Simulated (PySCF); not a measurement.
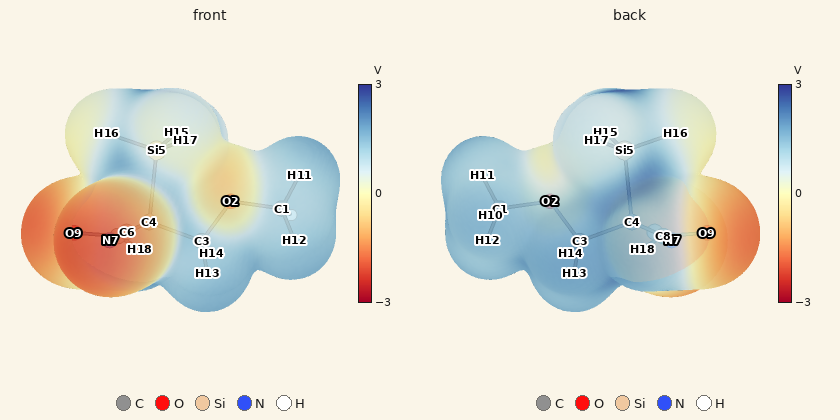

Figure. C5H9NO2Si. The molecular electrostatic potential painted on the density surface at 0.004 e/bohr³, seen from the front and from behind; the colour scale runs from red (negative) to blue (positive).

Geometry: GFN2-xTB.

The calculation used PBE0/pcSseg-1, SCF density, gas phase, non-relativistic (PySCF 2.14.0).

Input file:

```
{"job": {"kind": "nmr", "xc": "PBE0", "basis": "pcSseg-1"}, "charge": 0, "multiplicity": 1}
C      2.548450     0.551813    -0.304178
O      1.218941     0.264313     0.051929
C      0.525454    -0.567041    -0.848010
C     -0.918403    -0.550607    -0.375785
Si    -1.050056     1.085422     0.709492
C     -1.194287    -1.634437     0.512944
N     -1.377940    -2.511204     1.224473
C     -1.938173    -0.416979    -1.439996
O     -3.114204    -0.626588    -1.323495
H      2.595962     1.077308    -1.265161
H      2.949451     1.188842     0.480965
H      3.140825    -0.367060    -0.370254
H      0.955869    -1.579573    -0.848371
H      0.595869    -0.164280    -1.871074
H     -0.334792     0.893394     1.958510
H     -2.486628     1.212017     0.962780
H     -0.608713     2.191033    -0.134372
H     -1.516385    -0.040054    -2.396815
```

Launched as:

```sh
OMP_NUM_THREADS=1 python probes_run.py task.json out
```

> Which sites attract a positive test charge, and which a negative one?

A positive charge is drawn to the negative regions and a negative charge to the positive ones. The most negative region (about −2.1 V) lies over N7, the most positive (about +2.4 V) over Si5. N7 is a likely acceptor of a hydrogen bond.

Cost: the PBE0/pcSseg-1 NMR shielding run behind this (18 atoms in its input) took 69 s on one thread of Arm Neoverse V1, with a peak memory of 0.92 GiB. The host was shared, so the time is rough.
